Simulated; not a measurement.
# C₉H₈: geometry at several levels

Aim: geometry at several levels, for C₉H₈, with the cost of each level.

Method: the levels named in each step.

## Step 1: Starting point

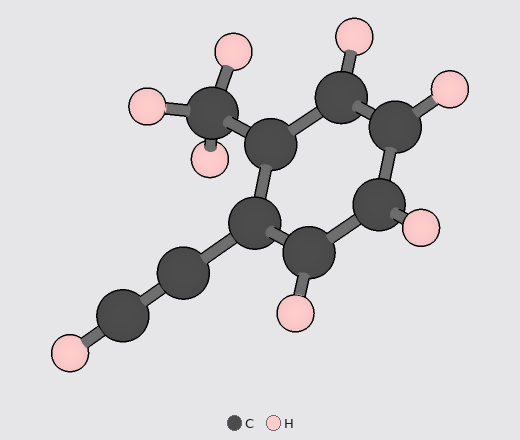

Start, viewed from a chosen angle; carbon dark grey, hydrogen pink.

Structure file:

```xyz
17

C    -2.1392    2.1807    0.6020
C    -1.2394    1.4232    0.3612
C    -0.1725    0.5362    0.0767
C     1.1047    1.0479   -0.1442
C     2.1566    0.1963   -0.4219
C     1.9379   -1.1699   -0.4821
C     0.6683   -1.6801   -0.2656
C    -0.4013   -0.8455    0.0163
C    -1.7766   -1.3882    0.2531
H    -2.9240    2.8444    0.8122
H     1.2592    2.1161   -0.0954
H     3.1456    0.5963   -0.5907
H     2.7560   -1.8408   -0.6996
H     0.5053   -2.7477   -0.3165
H    -2.4755   -0.9771   -0.4731
H    -1.7853   -2.4728    0.1764
H    -2.1317   -1.1017    1.2444
```

## Step 2: A rough first relaxation, PBE-D4/def2-SVP

This run stands in another session on the same molecule. It ended at:

```xyz
17

C    -2.1726    2.2201    0.6113
C    -1.2508    1.4493    0.3648
C    -0.1752    0.5524    0.0773
C     1.1266    1.0621   -0.1469
C     2.1912    0.1993   -0.4290
C     1.9664   -1.1847   -0.4905
C     0.6788   -1.6963   -0.2680
C    -0.4096   -0.8537    0.0176
C    -1.7889   -1.4065    0.2547
H    -2.9832    2.9011    0.8284
H     1.2855    2.1491   -0.0955
H     3.1982    0.6077   -0.6021
H     2.7980   -1.8713   -0.7110
H     0.5088   -2.7836   -0.3170
H    -2.5166   -0.9944   -0.4752
H    -1.8014   -2.5103    0.1754
H    -2.1673   -1.1226    1.2587
```

## Step 3: Relaxation, HF/STO-3G

Contents of input.yaml:

```yaml
crystal:
  periodic: [false, false, false]
  atoms:
    - { symbol: C, position_ang: [-2.17255478, 2.22006801, 0.61130734] }
    - { symbol: C, position_ang: [-1.25077479, 1.44928278, 0.36477421] }
    - { symbol: C, position_ang: [-0.17517283, 0.55242185, 0.07729765] }
    - { symbol: C, position_ang: [1.12663484, 1.06207395, -0.14688162] }
    - { symbol: C, position_ang: [2.19116423, 0.19931431, -0.42895037] }
    - { symbol: C, position_ang: [1.96643481, -1.18466487, -0.49046339] }
    - { symbol: C, position_ang: [0.67877844, -1.69633342, -0.26795711] }
    - { symbol: C, position_ang: [-0.4095773, -0.85371038, 0.017646] }
    - { symbol: C, position_ang: [-1.78892161, -1.40653458, 0.25465545] }
    - { symbol: H, position_ang: [-2.9831995, 2.90108293, 0.82839219] }
    - { symbol: H, position_ang: [1.28552598, 2.14908935, -0.09550704] }
    - { symbol: H, position_ang: [3.19824237, 0.60770441, -0.60213327] }
    - { symbol: H, position_ang: [2.79802665, -1.87130302, -0.71098171] }
    - { symbol: H, position_ang: [0.50877064, -2.78359382, -0.31697004] }
    - { symbol: H, position_ang: [-2.51655399, -0.99443293, -0.47522568] }
    - { symbol: H, position_ang: [-1.80137594, -2.51034145, 0.17544962] }
    - { symbol: H, position_ang: [-2.16726723, -1.12264313, 1.25873778] }
basis:
  gaussian: { orbitals: STO-3G }
hamiltonian:
  xc: hf
relax:
  f_tol: 0.004
  max_steps: 150
```

The run is started by

```console
$ dft run input.yaml --threads 4 --pin off --max-ram 10240MiB --backend cpu --events-out ev --progress --plain --runs-dir out
```

The program printed:

```text
Warning: RAYON_NUM_THREADS=4 ignored (pool sized by the plan → 4); use --threads N
The last accepted step is kept in <dir> (removed where the run ends without a failure and the disk answers)
Engine: dft, aarch64-unknown-linux-gnu
Functional definition: HF
  exchange = exact_x
  correlation = 0
828 factors; integrals over basis functions are off by at most 1.4e-5 eV
mean field evaluation 1: about -9282.3464 eV, gradient 2.1e1 eV
mean field evaluation 2: about -9282.5593 eV, gradient 2.1e1 eV
mean field evaluation 4: about -9284.2968 eV, gradient 4.9e0 eV
mean field evaluation 8: about -9284.3589 eV, gradient 1.3e-2 eV
mean field -9284.35894827 eV, -341.1938981843 hartree, gradient 2.7e-5 eV, S^2 0.000000; 0 other end points of the search recorded, 0 dependent functions left out
the calculation of the forces begins
reference -9284.35894827 eV, -341.1938981843 hartree; 31, 31 occupied and 22, 22 virtual orbitals, 828 factors
relax step   1: F+E_penalty+E_count = -9284.35894827 eV  Δ(F+E_penalty+E_count) = +0.000e0 eV  max|allowed force component| = 6.359e0 eV/Å  Δτ_max = 0.0000 Å  (36 SCF iters, accepted)
these checks for a lower state are left out or cut short: starts, cluster_reference, orbital_swaps, neighbouring_geometries, increment
828 factors; integrals over basis functions are off by at most 1.4e-5 eV
mean field evaluation 16: about -9284.6888 eV, gradient 1.7e-5 eV
mean field -9284.68882659 eV, -341.2060209891 hartree, gradient 1.7e-5 eV, S^2 0.000000; 0 other end points of the search recorded, 0 dependent functions left out
the calculation of the forces begins
reference -9284.68882659 eV, -341.2060209891 hartree; 31, 31 occupied and 22, 22 virtual orbitals, 828 factors
relax step   2: F+E_penalty+E_count = -9284.68882659 eV  Δ(F+E_penalty+E_count) = -3.299e-1 eV  max|allowed force component| = 2.524e0 eV/Å  Δτ_max = 0.0716 Å  (29 SCF iters, accepted)
these checks for a lower state are left out or cut short: starts, cluster_reference, orbital_swaps, neighbouring_geometries, increment
828 factors; integrals over basis functions are off by at most 1.4e-5 eV
mean field -9284.72306639 eV, -341.2072792784 hartree, gradient 1.6e-5 eV, S^2 0.000000; 0 other end points of the search recorded, 0 dependent functions left out
the calculation of the forces begins
reference -9284.72306639 eV, -341.2072792784 hartree; 31, 31 occupied and 22, 22 virtual orbitals, 828 factors
relax step   3: F+E_penalty+E_count = -9284.72306639 eV  Δ(F+E_penalty+E_count) = -3.424e-2 eV  max|allowed force component| = 2.256e-1 eV/Å  Δτ_max = 0.0198 Å  (31 SCF iters, accepted)
these checks for a lower state are left out or cut short: starts, cluster_reference, orbital_swaps, neighbouring_geometries, increment
828 factors; integrals over basis functions are off by at most 1.4e-5 eV
mean field -9284.72384451 eV, -341.2073078740 hartree, gradient 1.6e-5 eV, S^2 0.000000; 0 other end points of the search recorded, 0 dependent functions left out
the calculation of the forces begins
reference -9284.72384451 eV, -341.2073078740 hartree; 31, 31 occupied and 22, 22 virtual orbitals, 828 factors
relax step   4: F+E_penalty+E_count = -9284.72384451 eV  Δ(F+E_penalty+E_count) = -7.781e-4 eV  max|allowed force component| = 8.113e-2 eV/Å  Δτ_max = 0.0028 Å  (32 SCF iters, accepted)
these checks for a lower state are left out or cut short: starts, cluster_reference, orbital_swaps, neighbouring_geometries, increment
828 factors; integrals over basis functions are off by at most 1.4e-5 eV
mean field evaluation 32: about -9284.5329 eV, gradient 3.0e-1 eV
mean field -9284.72394748 eV, -341.2073116579 hartree, gradient 1.6e-5 eV, S^2 0.000000; 0 other end points of the search recorded, 0 dependent functions left out
the calculation of the forces begins
reference -9284.72394748 eV, -341.2073116579 hartree; 31, 31 occupied and 22, 22 virtual orbitals, 828 factors
relax step   5: F+E_penalty+E_count = -9284.72394748 eV  Δ(F+E_penalty+E_count) = -1.030e-4 eV  max|allowed force component| = 2.718e-2 eV/Å  Δτ_max = 0.0026 Å  (32 SCF iters, accepted)
these checks for a lower state are left out or cut short: starts, cluster_reference, orbital_swaps, neighbouring_geometries, increment
828 factors; integrals over basis functions are off by at most 1.4e-5 eV
mean field -9284.72400351 eV, -341.2073137171 hartree, gradient 1.6e-5 eV, S^2 0.000000; 0 other end points of the search recorded, 0 dependent functions left out
the calculation of the forces begins
reference -9284.72400351 eV, -341.2073137171 hartree; 31, 31 occupied and 22, 22 virtual orbitals, 828 factors
relax step   6: F+E_penalty+E_count = -9284.72400351 eV  Δ(F+E_penalty+E_count) = -5.603e-5 eV  max|allowed force component| = 7.814e-3 eV/Å  Δτ_max = 0.0012 Å  (32 SCF iters, accepted)
these checks for a lower state are left out or cut short: starts, cluster_reference, orbital_swaps, neighbouring_geometries, increment
828 factors; integrals over basis functions are off by at most 1.4e-5 eV
mean field -9284.72400883 eV, -341.2073139126 hartree, gradient 1.6e-5 eV, S^2 0.000000; 0 other end points of the search recorded, 0 dependent functions left out
the calculation of the forces begins
reference -9284.72400883 eV, -341.2073139126 hartree; 31, 31 occupied and 22, 22 virtual orbitals, 828 factors
relax step   7: F+E_penalty+E_count = -9284.72400883 eV  Δ(F+E_penalty+E_count) = -5.319e-6 eV  max|allowed force component| = 3.962e-3 eV/Å  Δτ_max = 0.0029 Å  (32 SCF iters, accepted)
828 factors; integrals over basis functions are off by at most 1.4e-5 eV
mean field evaluation 64: about -9284.7240 eV, gradient 4.9e-1 eV
mean field -9284.72400883 eV, -341.2073139126 hartree, gradient 1.6e-5 eV, S^2 0.000000; 1 other end points of the search recorded, 0 dependent functions left out
the calculation of the forces begins
reference -9284.72400883 eV, -341.2073139126 hartree; 31, 31 occupied and 22, 22 virtual orbitals, 828 factors
Total energy: -9284.72400883 eV, -341.2073139126 hartree
Atom 0 at    -2.138450     2.208623     0.603170 Å, force     0.001924     0.002343    -0.000082 eV/Å
Atom 1 at    -1.264178     1.463362     0.368682 Å, force     0.002360     0.000369    -0.000603 eV/Å
Atom 2 at    -0.169111     0.543256     0.075964 Å, force    -0.000848     0.000187     0.000167 eV/Å
Atom 3 at     1.112304     1.047758    -0.145191 Å, force    -0.000947    -0.001274     0.000045 eV/Å
Atom 4 at     2.166970     0.195274    -0.424543 Å, force    -0.002046    -0.002130     0.000275 eV/Å
Atom 5 at     1.946401    -1.171223    -0.484722 Å, force     0.001640     0.002126    -0.000180 eV/Å
Atom 6 at     0.675080    -1.680049    -0.265940 Å, force    -0.000414    -0.003398    -0.000136 eV/Å
Atom 7 at    -0.395555    -0.841010     0.015621 Å, force     0.001271    -0.000826    -0.000183 eV/Å
Atom 8 at    -1.791617    -1.409375     0.255024 Å, force     0.001110     0.001489    -0.000133 eV/Å
Atom 9 at    -2.931475     2.885376     0.815948 Å, force    -0.001638    -0.001277     0.000189 eV/Å
Atom 10 at     1.275898     2.117045    -0.096286 Å, force    -0.001935     0.000884     0.000508 eV/Å
Atom 11 at     3.157259     0.597019    -0.594536 Å, force     0.000563     0.000252    -0.000116 eV/Å
Atom 12 at     2.765944    -1.844674    -0.702644 Å, force    -0.000491    -0.000472     0.000085 eV/Å
Atom 13 at     0.511231    -2.748664    -0.314740 Å, force     0.000649    -0.000374    -0.000169 eV/Å
Atom 14 at    -2.497754    -1.012403    -0.470466 Å, force    -0.002578     0.000022     0.001067 eV/Å
Atom 15 at    -1.783907    -2.491144     0.171960 Å, force     0.003962     0.001934    -0.000776 eV/Å
Atom 16 at    -2.150861    -1.141690     1.245889 Å, force    -0.002581     0.000145     0.000044 eV/Å
Dipole moment:     0.023547    -0.086848    -0.011468 e Å
```

Run time: 6 s. Hardware: 4 threads of Arm Neoverse V1, shared host; peak memory 0.12 GiB.

Relaxation path:

| step | E - E(step 1) (eV) | largest force component (eV/Å) |
| --- | --- | --- |
| 1 | 0.0000 | 6.3587 |
| 2 | -0.3299 | 2.5235 |
| 3 | -0.3641 | 0.2256 |
| 4 | -0.3649 | 0.0811 |
| 5 | -0.3650 | 0.0272 |
| 6 | -0.3651 | 0.0078 |
| 7 | -0.3651 | 0.0040 |

Step 1 is the start.

Before: Bond lengths (14 of 17 bonds, heavy atoms first): C1–C2 1.227 Å, C2–C3 1.430 Å, C3–C4 1.416 Å, C4–C5 1.399 Å, C5–C6 1.403 Å, C6–C7 1.403 Å, C3–C8 1.427 Å, C7–C8 1.406 Å, C8–C9 1.505 Å, C1–H10 1.081 Å, C4–H11 1.100 Å, C5–H12 1.100 Å, C6–H13 1.101 Å, C7–H14 1.102 Å. Angles (14 of 26 angles, heavy atoms first): C1–C2–C3 179.9°, C2–C3–C4 119.9°, C2–C3–C8 120.2°, C4–C3–C8 119.9°, C3–C4–C5 120.6°, C4–C5–C6 119.7°, C5–C6–C7 120.0°, C6–C7–C8 121.6°, C3–C8–C7 118.2°, C3–C8–C9 120.4°, C7–C8–C9 121.4°, C2–C1–H10 179.9°, C3–C4–H11 118.8°, C5–C4–H11 120.6°.

After: Bond lengths (14 of 17 bonds, heavy atoms first): C1–C2 1.172 Å, C2–C3 1.460 Å, C3–C4 1.395 Å, C4–C5 1.385 Å, C5–C6 1.385 Å, C6–C7 1.387 Å, C3–C8 1.404 Å, C7–C8 1.389 Å, C8–C9 1.526 Å, C1–H10 1.064 Å, C4–H11 1.083 Å, C5–H12 1.082 Å, C6–H13 1.083 Å, C7–H14 1.082 Å. Angles (14 of 26 angles, heavy atoms first): C1–C2–C3 179.6°, C2–C3–C4 119.5°, C2–C3–C8 120.6°, C4–C3–C8 119.9°, C3–C4–C5 120.6°, C4–C5–C6 119.7°, C5–C6–C7 120.1°, C6–C7–C8 121.1°, C3–C8–C7 118.7°, C3–C8–C9 120.5°, C7–C8–C9 120.8°, C2–C1–H10 180.0°, C3–C4–H11 119.3°, C5–C4–H11 120.1°.

## Step 4: Relaxation, HF/6-31G*

input.yaml: that of step 3 with these lines changed.

```diff
@@ -21,3 +21,3 @@
 basis:
-  gaussian: { orbitals: STO-3G }
+  gaussian: { orbitals: "6-31G*" }
 hamiltonian:
```

The run is started by

```console
$ dft run input.yaml --threads 4 --pin off --max-ram 10240MiB --backend cpu --events-out ev --progress --plain --runs-dir out
```

The program printed:

```text
Warning: RAYON_NUM_THREADS=4 ignored (pool sized by the plan → 4); use --threads N
The last accepted step is kept in <dir> (removed where the run ends without a failure and the disk answers)
Engine: dft, aarch64-unknown-linux-gnu
Functional definition: HF
  exchange = exact_x
  correlation = 0
1752 factors; integrals over basis functions are off by at most 4.4e-4 eV
mean field evaluation 1: about -9394.8888 eV, gradient 3.5e1 eV
mean field evaluation 2: about -9395.0564 eV, gradient 3.5e1 eV
mean field evaluation 4: about -9398.9465 eV, gradient 3.6e0 eV
mean field evaluation 8: about -9398.9852 eV, gradient 2.8e-4 eV
mean field -9398.98521742 eV, -345.4063358793 hartree, gradient 1.8e-5 eV, S^2 0.000000; 0 other end points of the search recorded, 0 dependent functions left out
the calculation of the forces begins
reference -9398.98521742 eV, -345.4063358793 hartree; 31, 31 occupied and 120, 120 virtual orbitals, 1752 factors
relax step   1: F+E_penalty+E_count = -9398.98521742 eV  Δ(F+E_penalty+E_count) = +0.000e0 eV  max|allowed force component| = 3.402e0 eV/Å  Δτ_max = 0.0000 Å  (42 SCF iters, accepted)
these checks for a lower state are left out or cut short: starts, cluster_reference, orbital_swaps, neighbouring_geometries, increment
1752 factors; integrals over basis functions are off by at most 4.1e-4 eV
mean field evaluation 16: about -9399.2236 eV, gradient 4.3e-3 eV
mean field -9399.22361936 eV, -345.4150969888 hartree, gradient 4.0e-5 eV, S^2 0.000000; 0 other end points of the search recorded, 0 dependent functions left out
the calculation of the forces begins
reference -9399.22361936 eV, -345.4150969888 hartree; 31, 31 occupied and 120, 120 virtual orbitals, 1752 factors
relax step   2: F+E_penalty+E_count = -9399.22361936 eV  Δ(F+E_penalty+E_count) = -2.384e-1 eV  max|allowed force component| = 6.106e-1 eV/Å  Δτ_max = 0.0657 Å  (40 SCF iters, accepted)
these checks for a lower state are left out or cut short: starts, cluster_reference, orbital_swaps, neighbouring_geometries, increment
1752 factors; integrals over basis functions are off by at most 4.0e-4 eV
mean field -9399.23304006 eV, -345.4154431932 hartree, gradient 4.7e-5 eV, S^2 0.000000; 0 other end points of the search recorded, 0 dependent functions left out
the calculation of the forces begins
reference -9399.23304006 eV, -345.4154431932 hartree; 31, 31 occupied and 120, 120 virtual orbitals, 1752 factors
relax step   3: F+E_penalty+E_count = -9399.23304006 eV  Δ(F+E_penalty+E_count) = -9.421e-3 eV  max|allowed force component| = 1.137e-1 eV/Å  Δτ_max = 0.0106 Å  (39 SCF iters, accepted)
these checks for a lower state are left out or cut short: starts, cluster_reference, orbital_swaps, neighbouring_geometries, increment
1752 factors; integrals over basis functions are off by at most 4.0e-4 eV
mean field -9399.23327805 eV, -345.4154519391 hartree, gradient 1.4e-5 eV, S^2 0.000000; 0 other end points of the search recorded, 0 dependent functions left out
the calculation of the forces begins
reference -9399.23327805 eV, -345.4154519391 hartree; 31, 31 occupied and 120, 120 virtual orbitals, 1752 factors
relax step   4: F+E_penalty+E_count = -9399.23327805 eV  Δ(F+E_penalty+E_count) = -2.380e-4 eV  max|allowed force component| = 3.116e-2 eV/Å  Δτ_max = 0.0033 Å  (32 SCF iters, accepted)
these checks for a lower state are left out or cut short: starts, cluster_reference, orbital_swaps, neighbouring_geometries, increment
1752 factors; integrals over basis functions are off by at most 4.0e-4 eV
mean field evaluation 32: about -9399.0638 eV, gradient 6.3e-1 eV
mean field -9399.23334698 eV, -345.4154544722 hartree, gradient 1.3e-5 eV, S^2 0.000000; 0 other end points of the search recorded, 0 dependent functions left out
the calculation of the forces begins
reference -9399.23334698 eV, -345.4154544722 hartree; 31, 31 occupied and 120, 120 virtual orbitals, 1752 factors
relax step   5: F+E_penalty+E_count = -9399.23334698 eV  Δ(F+E_penalty+E_count) = -6.893e-5 eV  max|allowed force component| = 4.213e-3 eV/Å  Δτ_max = 0.0035 Å  (31 SCF iters, accepted)
these checks for a lower state are left out or cut short: starts, cluster_reference, orbital_swaps, neighbouring_geometries, increment
1752 factors; integrals over basis functions are off by at most 4.0e-4 eV
mean field -9399.23335042 eV, -345.4154545986 hartree, gradient 7.2e-5 eV, S^2 0.000000; 0 other end points of the search recorded, 0 dependent functions left out
the calculation of the forces begins
reference -9399.23335042 eV, -345.4154545986 hartree; 31, 31 occupied and 120, 120 virtual orbitals, 1752 factors
relax step   6: F+E_penalty+E_count = -9399.23335042 eV  Δ(F+E_penalty+E_count) = -3.441e-6 eV  max|allowed force component| = 1.542e-3 eV/Å  Δτ_max = 0.0013 Å  (26 SCF iters, accepted)
1752 factors; integrals over basis functions are off by at most 4.0e-4 eV
mean field -9399.23335042 eV, -345.4154545986 hartree, gradient 7.2e-5 eV, S^2 0.000000; 1 other end points of the search recorded, 0 dependent functions left out
the calculation of the forces begins
reference -9399.23335042 eV, -345.4154545986 hartree; 31, 31 occupied and 120, 120 virtual orbitals, 1752 factors
Total energy: -9399.23335042 eV, -345.4154545986 hartree
Atom 0 at    -2.132339     2.212549     0.602055 Å, force     0.001346     0.001151    -0.000062 eV/Å
Atom 1 at    -1.248106     1.454492     0.364691 Å, force     0.000391    -0.000431    -0.000268 eV/Å
Atom 2 at    -0.169873     0.539230     0.075851 Å, force    -0.000122    -0.000844    -0.000554 eV/Å
Atom 3 at     1.107842     1.045182    -0.144413 Å, force     0.000430     0.000942    -0.000030 eV/Å
Atom 4 at     2.163297     0.196725    -0.423599 Å, force    -0.000538     0.000918    -0.000091 eV/Å
Atom 5 at     1.941033    -1.167884    -0.483442 Å, force    -0.000590    -0.000200     0.000417 eV/Å
Atom 6 at     0.669997    -1.674893    -0.264547 Å, force     0.000983     0.000786    -0.000500 eV/Å
Atom 7 at    -0.402764    -0.840899     0.017082 Å, force    -0.001542    -0.001370     0.001238 eV/Å
Atom 8 at    -1.781654    -1.408632     0.253136 Å, force     0.000163    -0.000473     0.000392 eV/Å
Atom 9 at    -2.917465     2.887818     0.812988 Å, force    -0.000305    -0.000413     0.000044 eV/Å
Atom 10 at     1.263817     2.107115    -0.094574 Å, force     0.000221     0.000101     0.000325 eV/Å
Atom 11 at     3.146352     0.597623    -0.592078 Å, force     0.000248    -0.000185    -0.000395 eV/Å
Atom 12 at     2.753180    -1.838858    -0.699817 Å, force     0.000120    -0.000013     0.000325 eV/Å
Atom 13 at     0.509336    -2.737378    -0.313557 Å, force    -0.000168     0.001060     0.000020 eV/Å
Atom 14 at    -2.493723    -1.018367    -0.466397 Å, force     0.000142    -0.001125    -0.000412 eV/Å
Atom 15 at    -1.772270    -2.488692     0.169566 Å, force    -0.001535     0.000205    -0.000603 eV/Å
Atom 16 at    -2.148479    -1.147649     1.240243 Å, force     0.000757    -0.000109     0.000152 eV/Å
Dipole moment:     0.039843    -0.102188    -0.015962 e Å
```

It took 17 s on 4 threads of Arm Neoverse V1, shared host; peak memory 0.45 GiB.

Step by step:

```
step  energy from step 1 (eV)  largest force component (eV/Å)
   1                   0.0000                          3.4020
   2                  -0.2384                          0.6106
   3                  -0.2478                          0.1137
   4                  -0.2481                          0.0312
   5                  -0.2481                          0.0042
   6                  -0.2481                          0.0015
```

Step 1 is the start.

Before: Bond lengths (14 of 17 bonds, heavy atoms first): C1–C2 1.227 Å, C2–C3 1.430 Å, C3–C4 1.416 Å, C4–C5 1.399 Å, C5–C6 1.403 Å, C6–C7 1.403 Å, C3–C8 1.427 Å, C7–C8 1.406 Å, C8–C9 1.505 Å, C1–H10 1.081 Å, C4–H11 1.100 Å, C5–H12 1.100 Å, C6–H13 1.101 Å, C7–H14 1.102 Å. Angles (14 of 26 angles, heavy atoms first): C1–C2–C3 179.9°, C2–C3–C4 119.9°, C2–C3–C8 120.2°, C4–C3–C8 119.9°, C3–C4–C5 120.6°, C4–C5–C6 119.7°, C5–C6–C7 120.0°, C6–C7–C8 121.6°, C3–C8–C7 118.2°, C3–C8–C9 120.4°, C7–C8–C9 121.4°, C2–C1–H10 179.9°, C3–C4–H11 118.8°, C5–C4–H11 120.6°.

After: Bond lengths (14 of 17 bonds, heavy atoms first): C1–C2 1.189 Å, C2–C3 1.444 Å, C3–C4 1.392 Å, C4–C5 1.383 Å, C5–C6 1.384 Å, C6–C7 1.386 Å, C3–C8 1.401 Å, C7–C8 1.388 Å, C8–C9 1.510 Å, C1–H10 1.057 Å, C4–H11 1.074 Å, C5–H12 1.075 Å, C6–H13 1.075 Å, C7–H14 1.076 Å. Angles (14 of 26 angles, heavy atoms first): C1–C2–C3 179.7°, C2–C3–C4 119.1°, C2–C3–C8 120.6°, C4–C3–C8 120.3°, C3–C4–C5 120.6°, C4–C5–C6 119.4°, C5–C6–C7 120.1°, C6–C7–C8 121.4°, C3–C8–C7 118.2°, C3–C8–C9 121.0°, C7–C8–C9 120.8°, C2–C1–H10 179.9°, C3–C4–H11 119.0°, C5–C4–H11 120.3°.

[end of part 1 of 2]
